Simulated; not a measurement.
**LiBeS3: what a guessed cell relaxes into**

Aim: relax a trial structure of LiBeS3 and see where it ends.

Program: an electronic-structure code. Level of theory: DFT PBE, scalar-relativistic, plane waves, PAW. These are calculated values, not measurements.

## Step 1: The structure to begin with

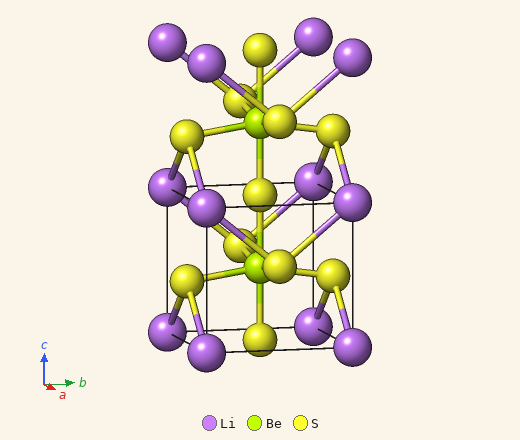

Start, viewed slightly off an axis; lithium purple, beryllium green, sulfur yellow. 1×1×2 cells are drawn. Atoms on the faces are drawn again on the opposite ones.

Structure file:

```xyz
5
Lattice="4.3062 0.0000 0.0000 0.0000 4.3062 0.0000 0.0000 0.0000 4.1676" Properties=species:S:1:pos:R:3 pbc="T T T"
Li    0.0000    0.0000    0.0000
Be    2.1531    2.1531    2.0838
S     2.1531    2.1531    0.0000
S     0.0000    2.1531    2.4066
S     2.1531    0.0000    1.7609
```

The cell is invented: SmCrO3 type (Pm-3m) distorted into a subgroup (P-4m2, No. 115). Lengths come from tabulated atomic sizes and are only a guess.

## Step 2: A first look at the guess

Input file input.yaml:

```yaml
crystal:
  lattice:
    - [4.30617603, 0.0, 0.0]
    - [0.0, 4.30617603, 0.0]
    - [0.0, 0.0, 4.16757107]
  atoms:
    - { symbol: Li, position: [0.0, 0.0, 0.0] }
    - { symbol: Be, position: [0.5, 0.5, 0.5] }
    - { symbol: S, position: [0.5, 0.5, 0.0] }
    - { symbol: S, position: [0.0, 0.5, 0.57746525] }
    - { symbol: S, position: [0.5, 0.0, 0.42253475] }
basis:
  ecutwfc: 420
kpoints:
  mp_grid: { grid: [4, 4, 4] }
hamiltonian:
  xc: pbe
scf:
  occupations: { method: gaussian, width: 0.1 }
  lower_state_search: "off"
output:
  forces: true
  stress: true
  eigenvalues: true
```

Command:

```console
dft run input.yaml --threads 1 --pin off --max-ram 2048MiB --backend cpu --events-out ev --progress --plain --runs-dir out
```

Output (excerpt; [...] marks lines left out):

```text
Warning: RAYON_NUM_THREADS=1 ignored (pool sized by the plan → 1); use --threads N
[...]
Pseudopotentials: kind: paw
Pseudopotential: Li, paw, valence charge 3, recommended cutoff 420 eV (normal), Li.paw
Pseudopotential: Be, paw, valence charge 2, recommended cutoff 420 eV (normal), Be.paw
Pseudopotential: S, paw, valence charge 6, recommended cutoff 420 eV (normal), S.paw
Functional definition: PBE
[...]
Crystal: 5 atoms, lattice volume = 77.280 Å³
Basis set: ecut = 420 eV, 1517 PW (Γ), exchange–correlation on 60×60×60 points (8 copies of the dense FFT grid, shifted against one another)
Bands: 17, of which v1, the nominal top of the filled ones, is band 12 counted from 1 (11 counted from 0)
Symmetry: 8 space group operations
[...]
Fermi energy:    6.014079 eV
[...]
--- Forces (eV/Å), atoms counted from 1 ---
  atom   1  Li     0.00000000     0.00000000     0.00000000
  atom   2  Be    -0.00000000     0.00000000     0.00000000
  atom   3  S      0.00000000     0.00000000     0.00000000
  atom   4  S     -0.00000000     0.00000000     0.18529201
  atom   5  S     -0.00000000     0.00000000    -0.18529201
[...]
--- Stress (GPa, compression-positive) ---
        5.127826       0.000000      -0.000000
        0.000000       5.127826       0.000000
       -0.000000       0.000000       7.978118
  P = ⅓ Tr σ = 6.0779 GPa (60.779 kbar)
--- Band table (eV; the first three rows and the last of 18) ---
  k-point 0: bands = ["-40.2095", "-9.0535", "-5.3302", "-5.0046", "0.0849", "0.0849", "0.3074", "4.5320", "5.1441", "5.1441", "5.6681", "5.9174", "5.9174", "7.9880", "11.9829", "12.2463", "12.2903"]
[...]
```

Run time: 1.2 s. Hardware: 1 thread of Intel Xeon 6975P-C (Granite Rapids), shared host; peak memory 0.47 GiB.

The probe gives pressure 6.1 GPa, largest force 0.19 eV/Å, gap on this mesh none (metal). A cheap, loose relaxation comes first.

## Step 3: A loose first relaxation

input.yaml: that of step 2 with these lines changed.

```diff
@@ -24 +24,6 @@
   eigenvalues: true
+relax:
+  adjacent_minimum: "off"
+  f_tol: 0.04
+  max_steps: 70
+  cell: { stress_tol: 0.4 }
```

Command:

```console
dft run input.yaml --threads 1 --pin off --max-ram 2048MiB --backend cpu --events-out ev --progress --plain --runs-dir out
```

Output:

```text
Warning: RAYON_NUM_THREADS=1 ignored (pool sized by the plan → 1); use --threads N
Engine: dft, x86_64-unknown-linux-gnu
Pseudopotentials: kind: paw
Pseudopotential: Li, paw, valence charge 3, recommended cutoff 420 eV (normal), Li.paw
Pseudopotential: Be, paw, valence charge 2, recommended cutoff 420 eV (normal), Be.paw
Pseudopotential: S, paw, valence charge 6, recommended cutoff 420 eV (normal), S.paw
Functional definition: PBE
  parameter kappa = 0.804
  parameter beta = 0.06672455060314922
  exchange = pbe_x(kappa = kappa, mu = beta*pi^2/3)
  correlation = pbe_c(beta = beta)
Crystal: 5 atoms, lattice volume = 77.280 Å³
Basis set: ecut = 420 eV, 1517 PW (Γ), exchange–correlation on 60×60×60 points (8 copies of the dense FFT grid, shifted against one another)
Bands: 17, of which v1, the nominal top of the filled ones, is band 12 counted from 1 (11 counted from 0)
Symmetry: 8 space group operations
Space group: P-4m2 (ITA 115), of the structure as read, at distance tolerance 4.3e-5 Å
k-points: 18 of 64 (time reversal used)
Non-local potential: Li, projectors of the file, l = 0: 3, l = 1: 2, l = 2: 1
Non-local potential: Be, projectors of the file, l = 0: 2, l = 1: 2, l = 2: 1
Non-local potential: S, projectors of the file, l = 0: 2, l = 1: 2, l = 2: 2
PAW form: soft (Blöchl's): semilocal exchange-correlation on the pseudo side does not see the compensation charge
PAW one-centre angular grid: Li, 110 points (default); XC on 64 Gauss nodes
PAW one-centre angular grid: Be, 110 points (default); XC on 64 Gauss nodes
PAW one-centre angular grid: S, 110 points (default); XC on 64 Gauss nodes
Initial density: superposition of atomic densities (neutral atoms: chi_scale 0, normalization atom), corrected by the library's trained network
Initial wavefunctions: pseudopotential atomic-orbital guess
Functional: x = pbe(κ = 0.804, μ = 0.2195149727645171), c = pbe(β = 0.06672455060314922)
SCF iter   1: F=—  HF=-3003.670195 eV  |F-HF|=—  |Δ(HF+E_count)|=         —  Δρ=3.31e-3  dr2=1.05e-2  ethr=1.77e-3  ⟨swp⟩=6.8  Hψ=1790  notcnv=0
preconditioner: auto → Kerker (q_TF=auto, 2.229 Å⁻¹)  [metal: Δε(μ)=0.031 eV  Ē_g=10.019 eV  σ=0.100 eV  W_gap=0.17  n_scr=18 (ndim 8)  ℏωp=19.4 eV  f_vac=0.000  D(μ)=5.07/eV (n_scr^D=56)]
SCF iter   2: F=—  HF=-3003.669001 eV  |F-HF|=—  |Δ(HF+E_count)|=   1.19e-3  Δρ=1.71e-3  dr2=3.11e-3  ethr=4.55e-5  ⟨swp⟩=1.2  Hψ=454  notcnv=0
SCF iter   3: F=—  HF=-3003.668645 eV  |F-HF|=—  |Δ(HF+E_count)|=   3.56e-4  Δρ=3.52e-4  dr2=1.65e-4  ethr=1.35e-5  ⟨swp⟩=2.0  Hψ=456  notcnv=0
SCF iter   4: F=—  HF=-3003.668634 eV  |F-HF|=—  |Δ(HF+E_count)|=   1.12e-5  Δρ=1.13e-4  dr2=2.59e-5  ethr=7.17e-7  ⟨swp⟩=2.0  Hψ=485  notcnv=0
SCF iter   5: F=—  HF=-3003.668818 eV  |F-HF|=—  |Δ(HF+E_count)|=   1.84e-4  Δρ=4.18e-5  dr2=3.33e-6  ethr=1.13e-7  ⟨swp⟩=2.2  Hψ=510  notcnv=0
SCF iter   6: F=—  HF=-3003.668817 eV  |F-HF|=—  |Δ(HF+E_count)|=   3.70e-7  Δρ=1.09e-5  dr2=1.28e-7  ethr=1.45e-8  ⟨swp⟩=2.4  Hψ=495  notcnv=0
SCF iter   7: F=-3003.668817 eV  HF=-3003.668817 eV  |F-HF|=2.99e-9  |Δ(HF+E_count)|=   1.05e-9  Δρ=2.01e-6  dr2=3.42e-9  ethr=4.35e-10  ⟨swp⟩=5.2  Hψ=1228  notcnv=0
SCF 1 converged in 7 iterations: F = -3003.668817 eV  dr2 = 3.42e-9
relax step   1: F+E_penalty+E_count = -3003.66881714 eV  Δ(F+E_penalty+E_count) = +0.000e0 eV  max|allowed force component| = 1.853e-1 eV/Å  Δτ_max = 0.0000 Å  P = +6.078 GPa  Ω = 77.280 Å³  (7 SCF iters, dr2 threshold 1.00e-7 eV, accepted)
Crystal: 5 atoms, lattice volume = 81.908 Å³
Basis set: ecut = 420 eV, 1591 PW (Γ), exchange–correlation on 60×60×60 points (8 copies of the dense FFT grid, shifted against one another)
Initial density: handed on by an earlier stage of this run
Initial wavefunctions: those handed on with the density
iter 1 solved again at ethr=9.44e-5 eV; its pass at ethr=3.10e-3 eV (dr2=2.17e-2 eV) is discarded
SCF iter   1: F=—  HF=-3003.813672 eV  |F-HF|=—  |Δ(HF+E_count)|=         —  Δρ=3.64e-3  dr2=2.22e-2  ethr=9.44e-5  ⟨swp⟩=1.0  Hψ=1947  notcnv=0
preconditioner: auto → Kerker (q_TF=auto, 2.208 Å⁻¹)  [metal: Δε(μ)=0.035 eV  Ē_g=9.777 eV  σ=0.100 eV  W_gap=0.19  n_scr=18 (ndim 8)  ℏωp=18.8 eV  f_vac=0.000  D(μ)=5.97/eV (n_scr^D=80)]
SCF iter   2: F=—  HF=-3003.808607 eV  |F-HF|=—  |Δ(HF+E_count)|=   5.06e-3  Δρ=1.94e-3  dr2=7.45e-3  ethr=9.44e-5  ⟨swp⟩=1.0  Hψ=306  notcnv=0
SCF iter   3: F=—  HF=-3003.806208 eV  |F-HF|=—  |Δ(HF+E_count)|=   2.40e-3  Δρ=4.49e-4  dr2=2.73e-4  ethr=3.24e-5  ⟨swp⟩=2.5  Hψ=467  notcnv=0
SCF iter   4: F=—  HF=-3003.806296 eV  |F-HF|=—  |Δ(HF+E_count)|=   8.74e-5  Δρ=1.01e-4  dr2=2.19e-5  ethr=1.19e-6  ⟨swp⟩=2.4  Hψ=466  notcnv=0
SCF iter   5: F=—  HF=-3003.806294 eV  |F-HF|=—  |Δ(HF+E_count)|=   1.18e-6  Δρ=4.39e-5  dr2=3.68e-6  ethr=9.51e-8  ⟨swp⟩=2.2  Hψ=477  notcnv=0
SCF iter   6: F=-3003.806295 eV  HF=-3003.806295 eV  |F-HF|=1.47e-8  |Δ(HF+E_count)|=   2.04e-7  Δρ=1.12e-5  dr2=1.65e-7  ethr=2.17e-9  ⟨swp⟩=3.4  Hψ=1299  notcnv=0
SCF 2 converged in 6 iterations: F = -3003.806295 eV  dr2 = 1.65e-7
relax step   2: F+E_penalty+E_count = -3003.80629461 eV  Δ(F+E_penalty+E_count) = -1.375e-1 eV  max|allowed force component| = 3.309e-1 eV/Å  Δτ_max = 0.0400 Å  P = +1.897 GPa  Ω = 81.908 Å³  energy of the carried Pulay correction = -2.014e-4 eV  (6 SCF iters, dr2 threshold 5.00e-7 eV, accepted)
Crystal: 5 atoms, lattice volume = 87.222 Å³
Basis set: ecut = 420 eV, 1743 PW (Γ), exchange–correlation on 60×60×60 points (8 copies of the dense FFT grid, shifted against one another)
iter 1 solved again at ethr=5.61e-4 eV; its pass at ethr=3.10e-3 eV (dr2=1.29e-1 eV) is discarded
SCF iter   1: F=—  HF=-3004.034981 eV  |F-HF|=—  |Δ(HF+E_count)|=         —  Δρ=8.93e-3  dr2=1.30e-1  ethr=5.61e-4  ⟨swp⟩=1.0  Hψ=1954  notcnv=0
preconditioner: auto → Kerker (q_TF=auto, 2.185 Å⁻¹)  [metal: Δε(μ)=0.017 eV  Ē_g=9.637 eV  σ=0.100 eV  W_gap=0.10  n_scr=18 (ndim 8)  ℏωp=18.2 eV  f_vac=0.000  D(μ)=5.19/eV (n_scr^D=56)]
SCF iter   2: F=—  HF=-3004.011589 eV  |F-HF|=—  |Δ(HF+E_count)|=   2.34e-2  Δρ=4.86e-3  dr2=4.56e-2  ethr=5.61e-4  ⟨swp⟩=1.0  Hψ=306  notcnv=0
SCF iter   3: F=—  HF=-3004.000127 eV  |F-HF|=—  |Δ(HF+E_count)|=   1.15e-2  Δρ=1.05e-3  dr2=1.98e-3  ethr=1.98e-4  ⟨swp⟩=2.7  Hψ=477  notcnv=0
SCF iter   4: F=—  HF=-3003.999717 eV  |F-HF|=—  |Δ(HF+E_count)|=   4.10e-4  Δρ=2.84e-4  dr2=1.70e-4  ethr=8.60e-6  ⟨swp⟩=2.0  Hψ=441  notcnv=0
SCF iter   5: F=—  HF=-3003.999919 eV  |F-HF|=—  |Δ(HF+E_count)|=   2.02e-4  Δρ=1.07e-4  dr2=1.95e-5  ethr=7.40e-7  ⟨swp⟩=2.5  Hψ=417  notcnv=0
SCF iter   6: F=—  HF=-3003.999922 eV  |F-HF|=—  |Δ(HF+E_count)|=   2.66e-6  Δρ=2.45e-5  dr2=6.98e-7  ethr=8.46e-8  ⟨swp⟩=2.2  Hψ=477  notcnv=0
SCF iter   7: F=-3003.999922 eV  HF=-3003.999922 eV  |F-HF|=1.97e-8  |Δ(HF+E_count)|=   4.75e-7  Δρ=5.35e-6  dr2=2.94e-8  ethr=2.17e-9  ⟨swp⟩=5.4  Hψ=1342  notcnv=0
SCF 3 converged in 7 iterations: F = -3003.999922 eV  dr2 = 2.94e-8
relax step   3: F+E_penalty+E_count = -3003.99992228 eV  Δ(F+E_penalty+E_count) = -1.936e-1 eV  max|allowed force component| = 6.860e-1 eV/Å  Δτ_max = 0.1619 Å  P = -2.040 GPa  Ω = 87.222 Å³  energy of the carried Pulay correction = -4.187e-4 eV  (7 SCF iters, dr2 threshold 5.00e-7 eV, accepted)
[... from here on, the SCF cycles and remarks between the steps are left out ...]
relax step   4: F+E_penalty+E_count = -3004.16612494 eV  Δ(F+E_penalty+E_count) = -1.662e-1 eV  max|allowed force component| = 2.223e-1 eV/Å  Δτ_max = 0.1958 Å  P = -3.670 GPa  Ω = 89.964 Å³  energy of the carried Pulay correction = -5.255e-4 eV  (6 SCF iters, dr2 threshold 5.00e-7 eV, accepted)
relax step   5: F+E_penalty+E_count = -3004.15909022 eV  Δ(F+E_penalty+E_count) = +7.035e-3 eV  max|allowed force component| = 4.575e-1 eV/Å  Δτ_max = 0.1496 Å  P = +4.087 GPa  Ω = 79.342 Å³  energy of the carried Pulay correction = -9.119e-5 eV  (6 SCF iters, dr2 threshold 5.00e-7 eV, rejected (line search))
relax step   6: F+E_penalty+E_count = -3004.25542741 eV  Δ(F+E_penalty+E_count) = -8.930e-2 eV  max|allowed force component| = 5.258e-2 eV/Å  Δτ_max = 0.0389 Å  P = -0.494 GPa  Ω = 84.476 Å³  energy of the carried Pulay correction = -3.082e-4 eV  (8 SCF iters, accepted)
relax step   7: F+E_penalty+E_count = -3004.25902020 eV  Δ(F+E_penalty+E_count) = -3.593e-3 eV  max|allowed force component| = 7.737e-2 eV/Å  Δτ_max = 0.0289 Å  P = -0.004 GPa  Ω = 83.881 Å³  energy of the carried Pulay correction = -2.837e-4 eV  (5 SCF iters, dr2 threshold 5.00e-7 eV, accepted)
relax step   8: F+E_penalty+E_count = -3004.26274729 eV  Δ(F+E_penalty+E_count) = -3.727e-3 eV  max|allowed force component| = 4.570e-2 eV/Å  Δτ_max = 0.0127 Å  P = -0.126 GPa  Ω = 83.966 Å³  energy of the carried Pulay correction = -2.872e-4 eV  (5 SCF iters, dr2 threshold 4.41e-7 eV, accepted)
relax step   9: F+E_penalty+E_count = -3004.26049999 eV  Δ(F+E_penalty+E_count) = +2.247e-3 eV  max|allowed force component| = 9.015e-2 eV/Å  Δτ_max = 0.0327 Å  P = +0.199 GPa  Ω = 83.464 Å³  energy of the carried Pulay correction = -2.665e-4 eV  (6 SCF iters, dr2 threshold 1.31e-7 eV, rejected (line search))
relax step  10: F+E_penalty+E_count = -3004.26531414 eV  Δ(F+E_penalty+E_count) = -2.567e-3 eV  max|allowed force component| = 1.133e-3 eV/Å  Δτ_max = 0.0142 Å  P = +0.002 GPa  Ω = 83.727 Å³  energy of the carried Pulay correction = -2.774e-4 eV  (7 SCF iters, accepted)
Basis set: ecut = 420 eV, 1647 PW (Γ), exchange–correlation on 60×60×64 points (8 copies of the dense FFT grid, shifted against one another)
Initial wavefunctions: pseudopotential atomic-orbital guess (no wavefunctions were taken with the density)
iter 1 solved again at ethr=5.81e-7 eV; its pass at ethr=3.10e-3 eV (dr2=1.34e-4 eV) is discarded
SCF iter   1: F=—  HF=-3004.265431 eV  |F-HF|=—  |Δ(HF+E_count)|=         —  Δρ=1.61e-4  dr2=8.12e-7  ethr=5.81e-7  ⟨swp⟩=3.4  Hψ=2570  notcnv=0
preconditioner: auto → Kerker (q_TF=auto, 2.200 Å⁻¹)  [metal: Δε(μ)=0.050 eV  Ē_g=9.974 eV  σ=0.100 eV  W_gap=0.26  n_scr=18 (ndim 8)  ℏωp=18.6 eV  f_vac=0.000  D(μ)=1.87/eV (n_scr^D=6)]
SCF iter   2: F=—  HF=-3004.266056 eV  |F-HF|=—  |Δ(HF+E_count)|=   6.25e-4  Δρ=8.24e-5  dr2=2.10e-7  ethr=3.53e-9  ⟨swp⟩=2.0  Hψ=507  notcnv=0
SCF iter   3: F=-3004.266154 eV  HF=-3004.266154 eV  |F-HF|=1.51e-8  |Δ(HF+E_count)|=   9.71e-5  Δρ=2.42e-6  dr2=2.38e-9  ethr=1.39e-11  ⟨swp⟩=4.8  Hψ=1590  notcnv=0
SCF 11 converged in 3 iterations: F = -3004.266154 eV  dr2 = 2.38e-9
relax step  11: F+E_penalty+E_count = -3004.26615353 eV  Δ(F+E_penalty+E_count) = -8.394e-4 eV  max|allowed force component| = 1.318e-3 eV/Å  Δτ_max = 0.0000 Å  P = +0.019 GPa  Ω = 83.727 Å³  stress off target by 5.71e-2 GPa  SCF on the basis re-selected at this cell (its energy is not comparable with the rows above)  (3 SCF iters)
basis re-selected at this cell: Δ(F+E_penalty+E_count) = -8.394e-4 eV, ΔP = +0.017 GPa vs the last step (what re-selecting the basis moved, of the pressure what is left beyond the Pulay correction that the steps carried, after the strain that the cell walked since its last selection, with what the two solves' SCF thresholds leave and, on support functions, any second-order correction that the steps lacked; it is no measure of the basis error at this ecutwfc). The dense FFT grid was sized anew with the basis: this SCF ran on 30×30×32 points, the steps before it on 30×30×30, so part of this shift can come from that change (see relax.cell in the input reference). This SCF's stress stands 5.71e-2 GPa from its target on what of the cell is left free (relax.cell.stress_tol is 4.00e-1 GPa) and its largest allowed force component is 1.32e-3 eV/Å (relax.f_tol is 4.00e-2 eV/Å): within both
SCF converged after 3 iterations
Free energy (F): -3004.266154 eV
Harris-Foulkes:  -3004.266154 eV  (|F-HF|=1.51e-8)
Internal energy: -3004.256812 eV  (E = F + TS)
E sigma→0 (E₀):  -3004.261483 eV
Entropy (-TS):   -0.009341 eV (-1.868 meV/atom)
Fermi energy:    5.314164 eV
--- Per-component energies (eV) ---
  E_band       = -94.093908
  E_kinetic    = 357.687214
  E_local      = -471.170494  (includes V_loc(G=0)·N_el)
  E_nonlocal   = 58.069408
  E_hartree    = 142.174931
  E_xc         = -319.710931
  E_vxc        = -294.217696  (∫ρ·V_xc dr)
  E_paw        = -1881.041920  (= ΣΔE_a)
  E_vpaw       = -28.812562  (= ΣTr[D̂ρ^β])
  E_aug_tail   = 0.000017  (compensation charges beyond the density's cutoff)
  E_ewald      = -890.265035
  E_smearing   = -0.009341  (= −TS)
  E_closure    = -0.000000  (closes the sum)
  Σ components = -3004.266154   (vs F -3004.266154, Δ=0.00e0)
--- Forces (eV/Å), atoms counted from 1 ---
  atom   1  Li    -0.00000000     0.00000000    -0.00000000
  atom   2  Be     0.00000000    -0.00000000     0.00000000
  atom   3  S     -0.00000000    -0.00000000    -0.00000000
  atom   4  S      0.00000000    -0.00000000     0.00131810
  atom   5  S      0.00000000    -0.00000000    -0.00131810
  max |Σ_I F_I| component: 4.37e-16 eV/Å
--- Stress (GPa, compression-positive) ---
       -0.000209      -0.000000      -0.000000
       -0.000000      -0.000209       0.000000
       -0.000000       0.000000       0.057052
  P = ⅓ Tr σ = 0.0189 GPa (0.189 kbar)
--- Band table (eV; the first three rows and the last of 18) ---
  k-point 0: bands = ["-40.4485", "-9.8247", "-6.7833", "-5.3845", "-0.4058", "-0.4058", "0.8279", "2.3289", "3.8359", "3.8359", "4.2355", "5.1472", "5.1472", "8.7254", "9.8315", "10.0878", "11.4550"]
  k-point 1: bands = ["-40.4485", "-9.6103", "-7.3770", "-5.1056", "-0.1432", "-0.1432", "1.2019", "2.3024", "2.9308", "2.9308", "3.8147", "5.5423", "5.5423", "8.3523", "10.5784", "11.2267", "12.4854"]
  k-point 2: bands = ["-40.4484", "-9.2840", "-7.9783", "-4.9203", "0.2478", "0.2478", "1.5540", "2.1133", "2.1133", "2.3451", "3.3626", "5.7646", "5.7646", "9.0238", "9.8559", "12.2054", "12.8257"]
  k-point 17: bands = ["-40.4482", "-8.1761", "-7.2371", "-7.2371", "-2.3063", "0.2398", "0.2398", "1.7946", "3.3130", "4.5968", "6.1704", "6.3118", "6.3118", "10.3381", "10.3381", "11.0341", "11.3124"]
--- Relaxed structure (10 steps of the walk, 8 accepted, 1 SCFs on fresh bases) ---
  F+E_penalty+E_count = -3004.26615353 eV   max|allowed force component| = 1.318e-3 eV/Å   (the final SCF, on the basis selected at the relaxed cell)
  cell:  # Å, volume = 83.7265 Å³
    - [4.2929692035252955, 7.788193475709945e-34, -1.4797567603848894e-32]
    - [7.788193475709945e-34, 4.2929692035252955, 0.0]
    - [-1.432127117482698e-32, 0.0, 4.543049947715988]
  atoms:
    - { symbol: Li, position: [-2.983146215939265e-33, -1.3177747429038154e-82, 2.1084395886461046e-81] }
    - { symbol: Be, position: [0.5, 0.5, 0.49999999999999994] }
    - { symbol: S, position: [0.5, 0.5, 0.0] }
    - { symbol: S, position: [-4.561932744015071e-34, 0.5, 0.6827246109640779] }
    - { symbol: S, position: [0.5, 2.1382117680737565e-50, 0.317275389035922] }
```

Run time: 16 s. Hardware: 1 thread of Intel Xeon 6975P-C (Granite Rapids), shared host; peak memory 0.47 GiB.

Relaxation path:

| step | energy from step 1 (eV/cell) | largest force component (eV/Å) | pressure (GPa) | volume (Å³) |
| --- | --- | --- | --- | --- |
| 1 | 0.0000 | 0.1853 | 6.08 | 77.28 |
| 2 | -0.1375 | 0.3309 | 1.90 | 81.91 |
| 3 | -0.3311 | 0.6860 | -2.04 | 87.22 |
| 4 | -0.4973 | 0.2223 | -3.67 | 89.96 |
| 5 | -0.4903 | 0.4575 | 4.09 | 79.34 |
| 6 | -0.5866 | 0.0526 | -0.49 | 84.48 |
| 7 | -0.5902 | 0.0774 | 0.00 | 83.88 |
| 8 | -0.5939 | 0.0457 | -0.13 | 83.97 |
| 9 | -0.5917 | 0.0901 | 0.20 | 83.46 |
| 10 | -0.5965 | 0.0011 | 0.00 | 83.73 |
| 11 | -0.5973 | 0.0013 | 0.02 | 83.73 |

Step 1 is the start. Step 11 repeats the geometry before it on a plane-wave basis chosen anew for that cell, so its energy need not be comparable with the rows above. Steps 5, 9 were tried and not accepted.

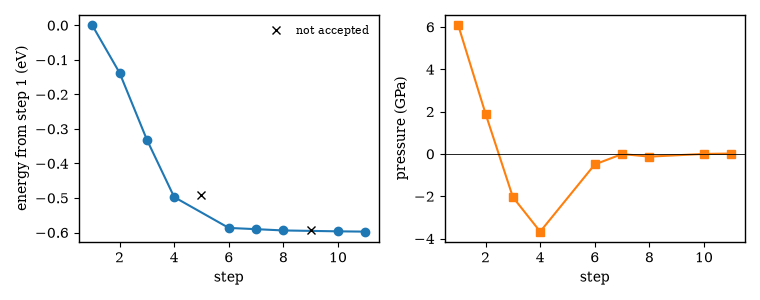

Energy and pressure along the relaxation.

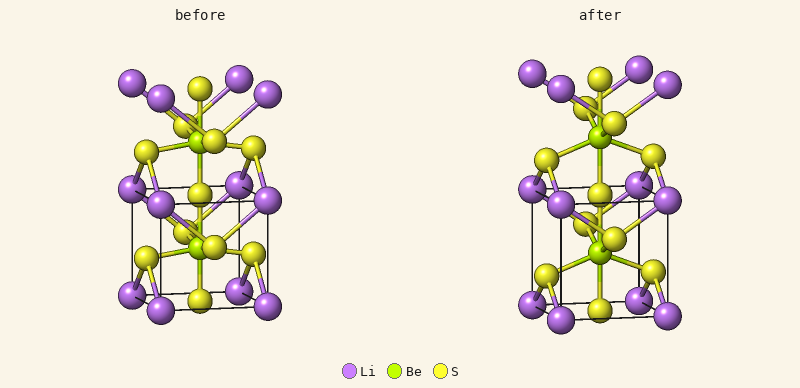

Before and after, at one scale.

|  | before | after | change |
| --- | --- | --- | --- |
| a (Å) | 4.306 | 4.293 | -0.3 % |
| b (Å) | 4.306 | 4.293 | -0.3 % |
| c (Å) | 4.168 | 4.543 | +9.0 % |
| volume (Å³/atom) | 15.46 | 16.75 | +8.3 % |
| shortest distance (Å) | 2.084 | 2.272 | +9.0 % |
| space group (0.01 Å) | P-4m2 | P-4m2 | same |

Forces and stress were held to the start's 8 operations: a distortion of lower symmetry was not tested.

(Continued in part 2 of 3.)
